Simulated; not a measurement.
# Band gap of AlGaAs2 (zincblende [001] superlattice) from density functionals to GW, part 2 of 2

What gap does each level of theory give for AlGaAs2 (zincblende [001] superlattice), and in what time?

Density functionals, hybrids and G0W0, plane waves, PAW. Known limits of the many-body steps: finite bands, screening cutoff and k mesh; no spin-orbit coupling in G0W0; d shells not analysed.

So far. Step 3 (PBEsol+SOC on the 6×6×2 mesh): Over mesh and listed points the gap is 0.918 eV, direct, at k = Γ. PBEsol+SOC against PBEsol: 0.918 − 1.021 = −0.103 eV, with the same mesh, set of files (read in its fully relativistic form for the spin-orbit run) and cutoff, and both edges at the same k points.

## (5) G0W0@PBEsol, 4×4×2 mesh, 1086 empty bands, screening to 120 eV

G0W0 replaces the xc potential by a self-energy built once from the orbitals of the start. Levels are corrected in the window of bands that the input names, at points of the mesh.

This step: G0W0 on PBEsol, plane waves, PAW.

Contents of input.yaml:

```yaml
crystal:
  lattice:
    - [4.0120568347, 0.0, 0.0]
    - [0.0, 4.0120657245, 0.0]
    - [0.0, 0.0, 22.6169602797]
  atoms:
    - { symbol: Ga, position: [0.0, 0.0, 0.0315181048] }
    - { symbol: As, position: [0.5, 0.0, 0.0938475488] }
    - { symbol: Ga, position: [0.5, 0.5, 0.1561486765] }
    - { symbol: As, position: [0.0, 0.5, 0.2184741997] }
    - { symbol: Ga, position: [0.0, 0.0, 0.2807996335] }
    - { symbol: As, position: [0.5, 0.0, 0.3431016581] }
    - { symbol: Ga, position: [0.5, 0.5, 0.4054318278] }
    - { symbol: As, position: [0.0, 0.5, 0.4679745625] }
    - { symbol: Al, position: [0.0, 0.0, 0.530448847] }
    - { symbol: As, position: [0.5, 0.0, 0.5931129802] }
    - { symbol: Al, position: [0.5, 0.5, 0.6557939602] }
    - { symbol: As, position: [0.0, 0.5, 0.718476722] }
    - { symbol: Al, position: [0.0, 0.0, 0.7811591182] }
    - { symbol: As, position: [0.5, 0.0, 0.8438399161] }
    - { symbol: Al, position: [0.5, 0.5, 0.906503132] }
    - { symbol: As, position: [0.0, 0.5, 0.9689765207] }
kpoints:
  mp_grid: { grid: [4, 4, 2] }
hamiltonian:
  xc: pbesol
  pseudopotentials: { kind: paw, paw: { folder: "./paw" } }
scf:
  occupations: { method: fixed }
gw:
  n_empty_bands: 1086
  ecut_chi: 120.0
  qp_bands: [v4, c4]
  qp_kpoints: band_edges
  screening: { model: contour_deformation }
```

Command:

```sh
$ dft run input.yaml --threads 3 --pin off --max-ram 92160MiB --backend cuda --events-out ev --progress --plain --runs-dir out --devices 1 --max-vram 13GiB
```

Numbers of over 12 decimals in the logs are rounded to 6 here.

Output:

```text
[...]
GPUs: using 1 of 1 available (devices: 1).
[...]
GPU FFT provider: cuFFT
GPU libraries: cuBLAS 13.8.2, cuFFT 12.4.0, cuSOLVER 12.3.4
Crystal: 16 atoms, lattice volume = 364.057 Å³
Basis set: ecut = 420 eV, 7107 PW (Γ)
Bands: 111, of which v1, the nominal top of the filled ones, is band 92 counted from 1 (91 counted from 0)
Symmetry: 8 space group operations
[...]
k-points: 12 of 32
[...]
0    96      8.4880    -7.0338    -3.7928   -10.9373  0.7852     8.5989     8.5986  root
[...]
11    93      8.2936    -5.9212    -3.6742    -9.6892  0.7839     8.3875     8.3873  root
    11    94      8.3506    -5.9525    -3.6835    -9.7290  0.7837     8.4438     8.4436  root
    11    95      8.6350    -6.7384    -3.7042   -10.5193  0.7875     8.7118     8.7117  root
    11    96      8.6642    -6.7085    -3.7114   -10.4971  0.7867     8.7415     8.7414  root
[key lines of the parts left out:]
SCF converged after 11 iterations
Free energy (F): -55580.882996 eV
Fermi energy:    6.902140 eV
```

It took 3.3 min on 1 × NVIDIA H100 80GB HBM3 (shared by 6 runs) with 3 threads of AMD EPYC 7R13 (Zen 3), shared host; peak memory 5.2 GiB.

This step gave:

```yaml
bands_summed: 1178
rpa_eps_infinity_on_this_mesh_eigenvalues: 12.91, 17.34, 17.34
plane_waves_in_the_screening_matrix: 1069
g0w0_gap_over_the_corrected_points: 1.751 eV
k_of_the_valence_top: 0, 0, 0
k_of_the_conduction_bottom: 0, 0, -0.5
starting_gap_on_the_mesh: 1.011 eV
z_at_the_valence_top: 0.7726
z_at_the_conduction_bottom: 0.7828
least_direct_g0w0_gap_over_the_corrected_points: 1.816 eV
```

Over 8 of 12 irreducible mesh points the G0W0 gap is 1.751 eV, from k = Γ to k = (0.000, 0.000, -0.500). The PBEsol gap of this run on the mesh is 1.011 eV. Other states bound it: the two that bound the G0W0 gap lie 1.191 eV apart in PBEsol, so state for state the correction is 1.751 − 1.191 = +0.560 eV, while gap against gap it is 1.751 − 1.011 = +0.740 eV. The program's warnings for this run: pseudo functional mismatch; structure snapped to symmetry.

## (6) All levels together

Each gap is the least one over the points named; times are wall times on shared hosts, not benchmarks. A G0W0 time includes the run's own self-consistent start. Runs with listed points see these and the mesh alone, so an edge that moves elsewhere is missed. Rows marked * are further runs, not shown as steps, whose inputs differ from the G0W0 step on the same start in the columns given; solver thresholds can differ too.

| level | mesh | files, cutoff | bands summed, screening | points | gap (eV) | valence top | conduction bottom | least direct gap (eV) | time |
| --- | --- | --- | --- | --- | --- | --- | --- | --- | --- |
| PBEsol | 6×6×2 | soft_1 PAW, 420 eV | - | mesh and path | 1.021 | Γ | Γ | 1.021 | 22 s |
| PBEsol+SOC | 6×6×2 | soft_1 PAW, 420 eV | - | mesh and listed points | 0.918 | Γ | Γ | 0.918 | 32 s |
| HSE06 | 4×4×1 | soft_1 PAW, 420 eV | - | mesh and listed points | 1.894 | Γ | Γ | 1.894 | 2.1 min |
| G0W0@PBEsol* | 4×4×2 | soft_1 PAW, 420 eV | 366, 48 eV | 8 of 12 irreducible mesh points | 1.457 | Γ | (0.000, 0.000, -0.500) | 1.549 | 63 s |
| G0W0@PBEsol | 4×4×2 | soft_1 PAW, 420 eV | 1178, 120 eV | 8 of 12 irreducible mesh points | 1.751 | Γ | (0.000, 0.000, -0.500) | 1.816 | 3.3 min |

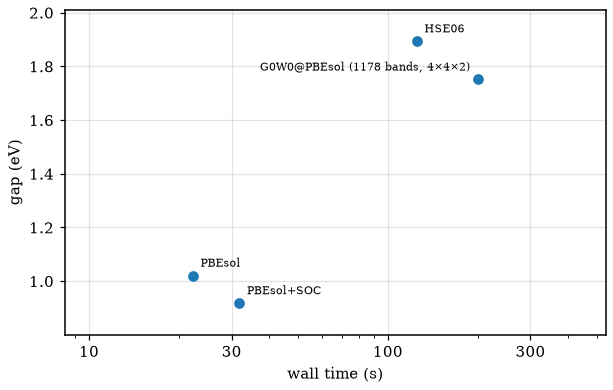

Gap against wall time for the runs shown as steps.

## (7) Results

```
PBEsol, over mesh and path                                            : 1.021 eV
PBEsol+SOC, over mesh and listed points                               : 0.918 eV
HSE06, over mesh and listed points                                    : 1.894 eV
G0W0@PBEsol (1178 bands, 4×4×2), over 8 of 12 irreducible mesh points : 1.751 eV
known limits                                                          : finite bands, screening cutoff and k mesh; no spin-orbit coupling in G0W0; d shells not analysed
```

**Reading.** The rows run from 0.918 eV (PBEsol+SOC) to 1.894 eV (HSE06). They differ in mesh, bands and screening cutoff of G0W0 and the points over which the gap was sought as well as in level, so only pairs that share these are like for like. PBEsol+SOC against PBEsol: 0.918 − 1.021 = −0.103 eV, with the same mesh, set of files (read in its fully relativistic form for the spin-orbit run) and cutoff, and both edges at the same k points. The spin-orbit run sees mesh and listed points alone, so its gap is an upper bound: the coupling can move an edge off these points, the more so as this crystal has no centre of inversion, and the change over the zone, its sign included where it is small, is not known. G0W0@PBEsol (1178 bands, 4×4×2) moves the gap of its own start on the mesh by 1.751 − 1.011 = +0.740 eV, with other states at the edges (they lie 1.191 eV apart at the start). Both edges that PBEsol shows over mesh and path lie at k points where levels were corrected. G0W0 has the conduction bottom at another k point than that. Levels at other points were not corrected, so a lower G0W0 gap elsewhere in the zone is not ruled out. What spin-orbit coupling does to the G0W0 levels was not computed, so no sum with the G0W0 gap is formed. For G0W0@PBEsol: from 366 bands and 48 eV to 1178 bands and 120 eV the gap moves by 1.751 − 1.457 = +0.294 eV; bands and screening cutoff rise together, so their parts are not told apart. Two runs can't test a law of convergence, so the limit is not known. For G0W0@PBEsol (1178 bands, 4×4×2): the program's warnings for this run: pseudo functional mismatch; structure snapped to symmetry. For the further run with 366 bands on the 4×4×2 mesh, the program warns: pseudo functional mismatch; structure snapped to symmetry. The G0W0 runs are scalar-relativistic. One-shot GW is known to converge slowly in bands for compounds with shallow d shells. The cell holds Ga; the filling of the d shell and its place against the gap were not analysed here. No pair of G0W0 runs that differ in the mesh alone is shown (4×4×2 is a supercell whose nearest images lie 16 Å apart), so the error from the mesh is not known here. G0W0 is shown with one set of atomic data (soft_1 PAW), so the error from the files is not known here.

[Paths, hosts, dates, memory and timing lines, banners, echoed tables and standing remarks are left out of the program output.]

[Logs are printed without paths, hosts, clocks, repeated set-up lines and the standing remarks that a program may print on its own settings, such as how far it seeks lower states.]

[Runs of the session that timed out or met a known fault of the program may be left out.]

[Cells called generated may have been cut or substituted from an entry of the Crystallography Open Database or the Materials Project.]

[Hosts, paths, dates, database ids (printed as entryN), source tags and the programs' standing remarks are cut or masked in the printed files.]

[Where an RPA ε∞ is given, it is that of the G0W0 mesh and is not shown converged in it. Names of k-points follow the symmetry that the program found, which can be lower than the space group named. Band edges on a path are those of the sampled points; other points can move an edge, and change direct to indirect where valleys lie close.]

[Hybrid gaps are those of their k-mesh and are not shown converged in it.]
